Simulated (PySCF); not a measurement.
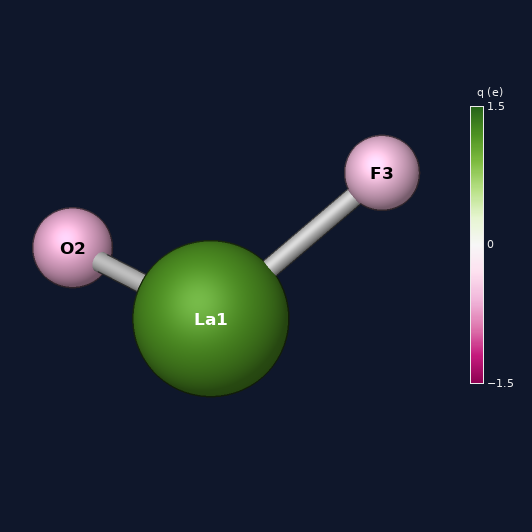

Atoms are coloured by their Mulliken charges. The species is neutral and a spin singlet. The computed structure is the end point of a PBE0/def2-TZVP with core potentials optimisation. Properties computed with RKS-based PBE0, La def2-TZVP with ECP46, O def2-TZVP, F def2-TZVP; scalar-relativistic core potentials; density fitting (PySCF 2.14.0).

List the Mulliken charges.

| atom | value (e) |
| --- | --- |
| La1 | 1.18 |
| O2 | −0.63 |
| F3 | −0.55 |

Mulliken values depend strongly on the basis set and can even reverse the polarity of a bond. The search tried a few shapes and spins; others may lie lower.

The PySCF run behind this (3 atoms in its input) took 63 s (wall time) on 4 threads (processor not recorded).
